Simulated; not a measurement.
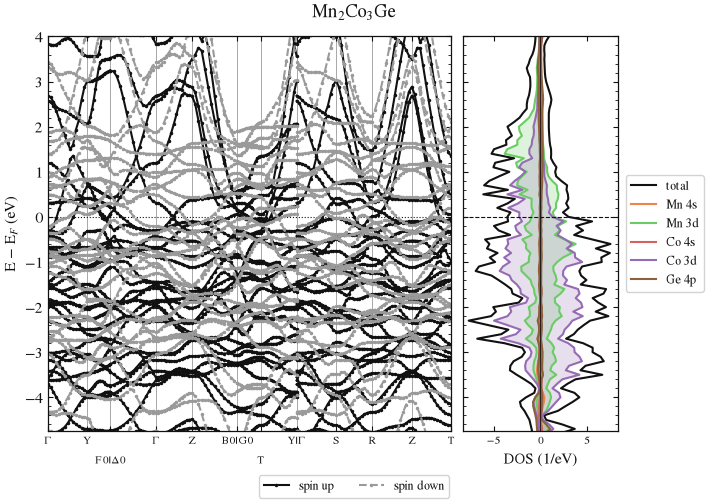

Band structure and density of states. Energies are counted from the Fermi level. The partial curves are projected on Löwdin-orthogonalised atomic shells. Spin-down states are drawn negative.

The material is Mn2Co3Ge, space group Amm2, 6 atoms in the cell.

Method: DFT PBE, scalar-relativistic, plane waves, PAW, spin-polarised, 10×10×10 k mesh, 420 eV cutoff, Gaussian smearing of 0.1 eV.

Metal, semiconductor or insulator?

A metal: bands cross the Fermi level along this path.

Is the cell magnetic? Give the net moment.

The two spin channels differ: the cell has a net moment of 6.1 μB, with spin up in the majority.

What is the density of states at the Fermi level?

The density of states at the Fermi level is about 7.5 per eV and cell (mean within 0.25 eV), or 1.3 per atom.

The structure is an invented one, so it need not be a known or stable phase.

The run behind this (6 atoms in its input, 2 SCF iterations) took 92 s of wall time on 4 threads of Intel Xeon 6975P-C (Granite Rapids), with a peak memory of 1.4 GiB. The host was shared, and the program was a development build.
